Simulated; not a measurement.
# Electron bands of SnI₂

A single layer of SnI₂ with a hexagonal cell, 3.7 Å from its lowest to its highest nuclei, with a = 4.575 Å in the plane. These bands were computed with PBE (a plane-wave cutoff of 420 eV and 6 × 6 × 1 k-points). Dots are the computed points. Zero is the top of the valence band.

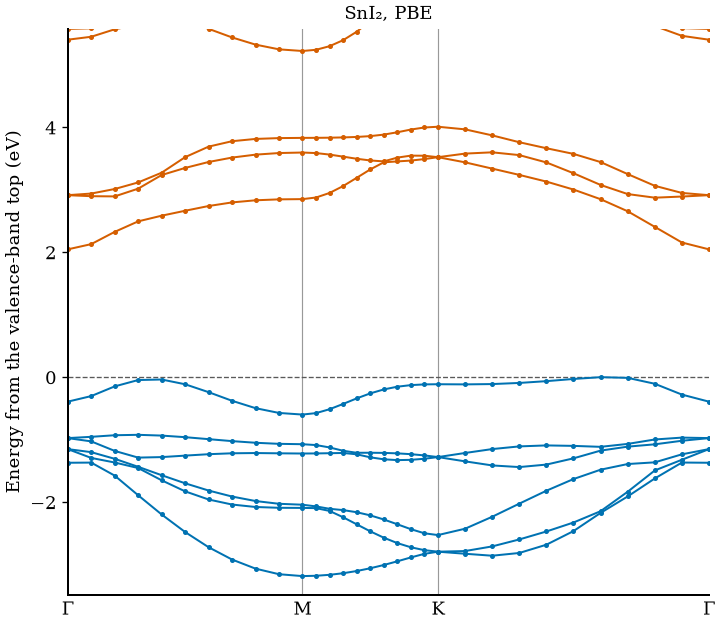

On the lines shown, the highest filled state is between Γ and K (about 40 % of the way from Γ), the lowest empty one at Γ. That makes an indirect gap of 2.05 eV. Vertical transitions start at 2.43 eV, between Γ and M (about 10 % of the way from Γ). The uppermost valence band stands alone and spans 0.6 eV. A gap of 0.3 eV parts them from the next set. Gaps from PBE tend to fall short of measured ones, often by a third or more. Spin–orbit coupling is left out.

Cost of the run (SCF and bands, PBE, SnI2, 3 atoms, k-mesh 6×6×1, cutoff 420 eV): 7.3 s of wall time on 1 × NVIDIA H100 80GB HBM3 (shared by up to 6 runs) with 3 threads of AMD EPYC 7R13 (Zen 3), shared host.
